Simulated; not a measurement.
# Simulated STM of Pb(111)-(2x2)-C, fcc site, part 3 of 3

What would an STM show on Pb(111)-(2x2)-C, fcc site at several biases?

Plane-wave DFT, PBE-D3(BJ), built-in PAW (the session's first sound run).

So far, work function, upper face (eV): step 2 (relaxation) 4.59; step 3 (images and spectra) 4.60.

## 4. The same run with other settings

Level of this step: plane-wave DFT, PBE-D3(BJ), built-in PAW; Tersoff-Hamann images.

A run with a changed input: it repeats the earlier run that gave the images with kpoints.mp_grid.grid from [12, 12, 1] to [3, 3, 1]; its output block differs too.

The input, input.yaml:

```yaml
crystal:
  lattice:
    - [7.0003571337, 0.0, 0.0]
    - [3.5001785669, 6.0624871134, 0.0]
    - [0.0, 0.0, 26.5943306831]
  atoms:
    - { symbol: Pb, position: [0.0, 0.0, 0.3196169929] }
    - { symbol: Pb, position: [0.0, 0.5, 0.3196169929] }
    - { symbol: Pb, position: [0.5, 0.0, 0.3196169929] }
    - { symbol: Pb, position: [0.5, 0.5, 0.3196169929] }
    - { symbol: Pb, position: [0.1666666667, 0.1666666667, 0.4270791383] }
    - { symbol: Pb, position: [0.1666666667, 0.6666666667, 0.4270791383] }
    - { symbol: Pb, position: [0.6666666667, 0.1666666667, 0.4270791383] }
    - { symbol: Pb, position: [0.6666666667, 0.6666666667, 0.4270791383] }
    - { symbol: Pb, position: [0.3352028232, 0.3352028232, 0.5363608021] }
    - { symbol: Pb, position: [0.3352028232, 0.8295943537, 0.5363608021] }
    - { symbol: Pb, position: [0.8295943537, 0.3352028232, 0.5363608021] }
    - { symbol: Pb, position: [0.8333333333, 0.8333333333, 0.5323511955] }
    - { symbol: Pb, position: [0.0001786924, 0.0001786924, 0.6475704855] }
    - { symbol: Pb, position: [0.0001786924, 0.4996426151, 0.6475704855] }
    - { symbol: Pb, position: [0.4996426151, 0.0001786924, 0.6475704855] }
    - { symbol: Pb, position: [0.5, 0.5, 0.6385143355] }
    - { symbol: C, position: [0.1666666667, 0.1666666667, 0.6863760756] }
kpoints:
  mp_grid: { grid: [3, 3, 1] }
hamiltonian:
  xc: pbe
  dispersion: d3bj
scf:
  occupations: { method: fermi_dirac, width: 0.05 }
  convergence: { dr2_threshold: 1.0e-09 }
  n_extra_bands: 33
efield:
  axis: 3
  dipole_correction: true
  ramp_position: 0.97
  ramp_width: 0.06
output:
  band_densities: [{ e_range: [-1.0, 0] }, { e_range: [0, 1.0] }]
  write_potential: true
  write_density: true
  volumetric_format: npy
```

Started as:

```
dft run input.yaml --threads 4 --pin off --max-ram 12288MiB --backend cpu --events-out ev --progress --plain --runs-dir out
```

Numbers of over 12 decimals in the logs are rounded to 6 here.

What it wrote:

```text
[...]
Crystal: 17 atoms, lattice volume = 1128.652 Å³
Basis set: ecut = 420 eV, 22019 PW (Γ)
Bands: 147, of which v1, the nominal top of the filled ones, is band 114 counted from 1 (113 counted from 0)
Symmetry: 6 space group operations
[...]
k-points: 3 of 9 (time reversal used)
[...]
SCF iter   1: F=—  HF=-190752.974558 eV  |F-HF|=—  |Δ(HF+E_count)|=         —  Δρ=3.13e-3  dr2=9.34e-1  ethr=1.77e-3  p=-0.182 e·Å  D=-2.91e-2 V/Å  ΔV_dip=0.77 eV  dr2_dipole=3.60e-1  V_vac-E_F(+/−)=4.45/3.67 eV  ⟨swp⟩=8.0  Hψ=1903  notcnv=0  defer=14
[...]
SCF iter  10: F=-190752.927411 eV  HF=-190752.927411 eV  |F-HF|=0.00e0  |Δ(HF+E_count)|=   5.88e-9  Δρ=2.12e-7  dr2=8.09e-10  ethr=1.00e-12  p=-0.161 e·Å  D=-2.59e-2 V/Å  ΔV_dip=0.69 eV  dr2_dipole=1.38e-11  V_vac-E_F(+/−)=4.53/3.84 eV  ⟨swp⟩=16.3  Hψ=2658  notcnv=0
SCF 1 converged in 10 iterations: F = -190752.927411 eV  dr2 = 8.09e-10
[...]
SCF converged after 10 iterations
Free energy (F): -190752.927411 eV
[...]
Internal energy: -190752.832842 eV  (E = F + TS)
E sigma→0 (E₀):  -190752.880126 eV
Entropy (-TS):   -0.094569 eV (-5.563 meV/atom)
Fermi energy:    2.431336 eV
Dipole field:    D = -0.025880 V/Å  (p = -0.161422 e·Å, saw-weighted, corrected)
Work function:   Φ+ = 4.5283 eV   Φ− = 3.8401 eV
[...]
--- Band table (eV) ---
  k-point 0: bands = [... 110 lower, 1.6141, 1.9402, 1.9402, 3.1731, 3.2969, 3.4159, 3.4159, 3.7728, ... 29 higher]
  k-point 1: bands = [... 110 lower, 1.6845, 1.8590, 2.0943, 2.2681, 2.4790, 2.6442, 3.0108, 3.1272, ... 29 higher]
  k-point 2: bands = [... 110 lower, 1.9783, 2.0307, 2.3556, 2.3916, 2.5018, 2.6299, 2.6420, 2.9380, ... 29 higher]
--- Band densities, each state counted as filled ---
  window                                       electrons  max residual (eV)  cut levels
  e_range: [-1, 0]                             10.444444             3.5e-6           0
  e_range: [0, 1]                              11.111111             7.2e-5           0
```

It took 23 s on 4 threads of Arm Neoverse V1, shared host; peak memory 2.3 GiB.

```
                                    quantity  this run  earlier run  difference
              work function, upper face (eV)     4.528        4.596      -0.068
              work function, lower face (eV)     3.840        3.868      -0.028
               dipole along the normal (e·Å)   -0.1614      -0.1707      0.0092
                decay constant at -1 V (Å⁻¹)     1.258        1.249      0.0093
corrugation at -1 V, setpoint from 3.5 Å (Å)    0.8768       0.8924      -0.016
                decay constant at +1 V (Å⁻¹)     1.067        1.125      -0.058
corrugation at +1 V, setpoint from 3.5 Å (Å)    0.4057       0.3886       0.017
```

What moves beyond 0.01 in its unit (for the dipole 0.5 % and 5e-5 e·Å, for corrugations under 0.1 Å a tenth of their size): dipole along the normal (+0.00925 e·Å), work function, upper face (-0.0675 eV), decay constant at +1 V (-0.0579 Å⁻¹), work function, lower face (-0.0281 eV) and corrugation at +1 V, setpoint from 3.5 Å (+0.0171 Å), among others.

The change shows in the results, which are not taken further.

## 5. The same run with other settings

Another changed input: it repeats the earlier run that gave the images with scf.mixing.algorithm to anderson, scf.mixing.beta to 0.9, scf.algorithm to density_mixing, scf.occupations.method from fermi_dirac to methfessel_paxton and scf.occupations.width from 0.05 to 0.1; its output block differs too.

Changes to input.yaml since step 4:

```diff
@@ -24,3 +24,3 @@
 kpoints:
-  mp_grid: { grid: [3, 3, 1] }
+  mp_grid: { grid: [12, 12, 1] }
 hamiltonian:
@@ -29,5 +29,7 @@
 scf:
-  occupations: { method: fermi_dirac, width: 0.05 }
+  occupations: { method: methfessel_paxton, width: 0.1 }
   convergence: { dr2_threshold: 1.0e-09 }
   n_extra_bands: 33
+  mixing: { algorithm: anderson, beta: 0.9 }
+  algorithm: density_mixing
 efield:
```

What it wrote:

```text
[...]
Crystal: 17 atoms, lattice volume = 1128.652 Å³
Basis set: ecut = 420 eV, 22019 PW (Γ)
Bands: 147, of which v1, the nominal top of the filled ones, is band 114 counted from 1 (113 counted from 0)
Symmetry: 6 space group operations
[...]
k-points: 19 of 144 (time reversal used)
[...]
SCF iter   1: F=—  HF=-190753.232992 eV  |F-HF|=—  |Δ(HF+E_count)|=         —  Δρ=2.77e-3  dr2=8.23e-1  ethr=1.77e-3  p=-0.182 e·Å  D=-2.91e-2 V/Å  ΔV_dip=0.77 eV  dr2_dipole=3.68e-1  V_vac-E_F(+/−)=4.55/3.78 eV  ⟨swp⟩=7.9  Hψ=12132  notcnv=0  defer=114
[...]
SCF iter  10: F=-190753.203272 eV  HF=-190753.203272 eV  |F-HF|=5.82e-11  |Δ(HF+E_count)|=  2.91e-11  S|Δr|=    0.00e0  Δρ=8.71e-8  dr2=1.27e-10  ethr=1.00e-12  p=-0.171 e·Å  D=-2.74e-2 V/Å  ΔV_dip=0.73 eV  dr2_dipole=3.18e-12  V_vac-E_F(+/−)=4.61/3.88 eV  ⟨swp⟩=15.1  Hψ=14958  notcnv=0
SCF 1 converged in 10 iterations: F = -190753.203272 eV  dr2 = 1.27e-10
[...]
SCF converged after 10 iterations
Stability not checked: this state was not tested for a lower state beside it, because cold or Methfessel-Paxton smearing, or corrected tetrahedra, fill the levels in a way that the test cannot read (fill_not_monotonic; see scf.lower_state_search)
Free energy (F): -190753.203272 eV
[...]
Internal energy: -190753.203958 eV  (E = F + TS)
E sigma→0 (E₀):  -190753.203444 eV
Entropy (-TS):   0.000686 eV (0.040 meV/atom)
Fermi energy:    2.355064 eV
Dipole field:    D = -0.027426 V/Å  (p = -0.171062 e·Å, saw-weighted, corrected)
Work function:   Φ+ = 4.6064 eV   Φ− = 3.8771 eV
[...]
--- Band table (eV; the first three rows and the last of 19) ---
  k-point 0: bands = [... 110 lower, 1.6179, 1.9478, 1.9478, 3.1743, 3.2995, 3.4303, 3.4303, 3.7814, ... 29 higher]
  k-point 1: bands = [... 110 lower, 1.5250, 1.9316, 2.0010, 2.9152, 3.2275, 3.3597, 3.5519, 3.7863, ... 29 higher]
  k-point 2: bands = [... 110 lower, 1.3863, 1.8841, 2.0645, 2.5405, 3.0308, 3.1908, 3.6756, 3.8005, ... 29 higher]
  k-point 18: bands = [... 110 lower, 1.9973, 2.0485, 2.3707, 2.4156, 2.5156, 2.6563, 2.6579, 2.9594, ... 29 higher]
--- Band densities, each state counted as filled ---
  window                                       electrons  max residual (eV)  cut levels
  e_range: [-1, 0]                             10.583333             3.5e-6           0
  e_range: [0, 1]                               8.305556             1.2e-4           0
```

The job ended after 2.6 min (4 threads; peak memory 5.2 GiB; 10 min of CPU time).

Numbers from this step:

```
energy at zero smearing        : -190753.2034 eV
work function, upper face      : 4.606 eV
work function, lower face      : 3.877 eV
dipole along the normal        : -0.1711 e·Å
decay constant at +1 V         : 1.126 Å⁻¹
step between the vacuum levels : 0.7293 eV
```

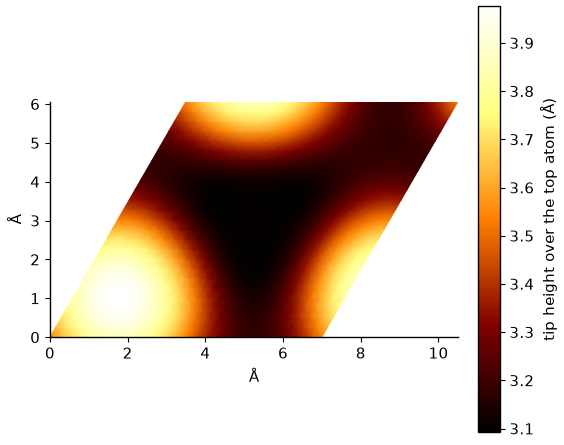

Tip height over the top atom over a1 and a2. Constant current at the density 1.631e-05 e/Å^3, sample bias -1 V. The cell is repeated, with its origin at the lower left corner.

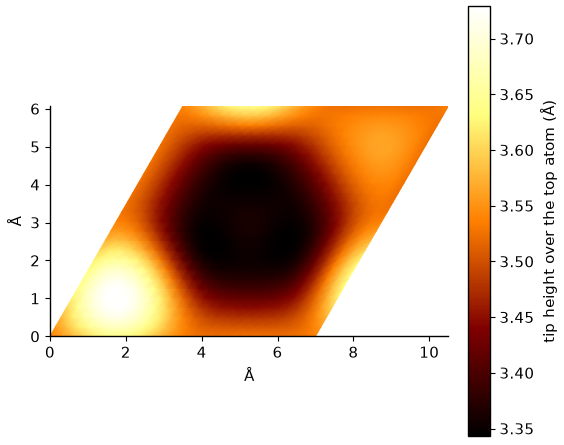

Tip height over the top atom over a1 and a2. Constant current at the density 1.247e-05 e/Å^3, sample bias +1 V. The cell is repeated, with its origin at the lower left corner.

```csv
quantity,this run,earlier run,difference
"work function, upper face (eV)",4.606,4.596,0.011
"work function, lower face (eV)",3.877,3.868,0.0089
dipole along the normal (e·Å),-0.1711,-0.1707,-3.9e-4
decay constant at -1 V (Å⁻¹),1.249,1.249,-2.5e-5
"corrugation at -1 V, setpoint from 3.5 Å (Å)",0.8935,0.8924,0.0011
decay constant at +1 V (Å⁻¹),1.126,1.125,9.5e-4
"corrugation at +1 V, setpoint from 3.5 Å (Å)",0.3947,0.3886,0.0062
```

What moves beyond 0.01 in its unit (for the dipole 0.5 % and 5e-5 e·Å, for corrugations under 0.1 Å a tenth of their size): work function, upper face (+0.0106 eV).

## 6. Outcome

```yaml
work_function: 4.60 eV
filled_states_sample_bias_minus_0p3_v_setpoint_the_mean_density_at_3p5_a: corrugation 1.6 Å, highest over C
filled_states_sample_bias_minus_1_v_setpoint_the_mean_density_at_3p5_a: corrugation 0.89 Å, highest over C
filled_states_sample_bias_minus_2_v_setpoint_the_mean_density_at_3p5_a: corrugation 0.86 Å, highest over C
empty_states_sample_bias_plus_0p3_v_setpoint_the_mean_density_at_3p5_a: corrugation 0.78 Å, highest over C
empty_states_sample_bias_plus_1_v_setpoint_the_mean_density_at_3p5_a: corrugation 0.39 Å, highest over C
empty_states_sample_bias_plus_2_v_setpoint_the_mean_density_at_3p5_a: corrugation 0.27 Å, highest 2.0 Å off the nearest upper atom (Pb)
```

In words: The bright spots lie over C in the filled states and over C or, by bias and height, over a site between the upper atoms in the empty states, with corrugations from 0.27 to 1.6 Å. Between 3 and 5 Å the density falls as exp(−2κz) with κ from 1.02 to 1.27 Å⁻¹, so the current drops by a factor of 7.7 to 13 per ångström. The Tersoff-Hamann model takes an s-wave tip and leaves out forces between tip and sample. The in-plane cell was held at the value typed in, not relaxed. Spin-orbit coupling is left out, which matters for the bands of elements this heavy.

[Logs are printed without paths, hosts, clocks, repeated set-up lines and the standing remarks that a program may print on its own settings, such as how far it seeks lower states.]

[Hosts, paths, dates, database ids (printed as entryN), source tags and the programs' standing remarks are cut or masked in the printed files.]
